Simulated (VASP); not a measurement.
# Electron bands of 2H-WSe₂ bilayer

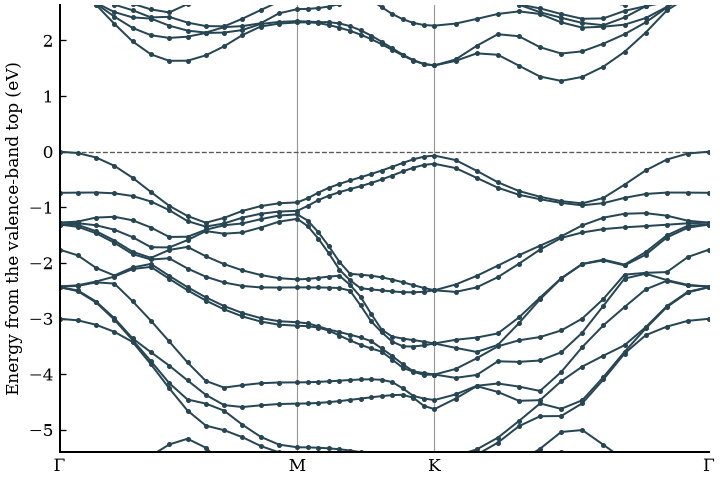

2H-WSe₂ bilayer, with a = 3.279 Å in the plane. The plot shows bands computed with PBE in VASP (a plane-wave cutoff of 350 eV and 12 × 12 × 1 k-points). Dots are the computed points. Zero is the top of the valence band.

Along this path the valence-band top lies at Γ and the conduction-band bottom between K and Γ (about 46 % of the way from K). That makes an indirect gap of 1.27 eV. Vertical transitions start at 1.62 eV, at K. PBE as a rule gives too small a gap, so the measured one is probably larger. Spin–orbit coupling is left out.

| point | highest filled (eV) | lowest empty (eV) | difference (eV) |
| --- | --- | --- | --- |
| Γ | 0.00 | 2.84 | 2.84 |
| M | −0.91 | 2.32 | 3.24 |
| K | −0.07 | 1.55 | 1.62 |

Some of these levels lie outside the frame of the plot.

Cost of the run (VASP, SCF and bands, PBE+D3(BJ), WSe2, 6 atoms, k-mesh 12×12×1, cutoff 350 eV): 45 s of wall time on 4 MPI ranks of AMD EPYC 7R43 (Zen 3), shared host.
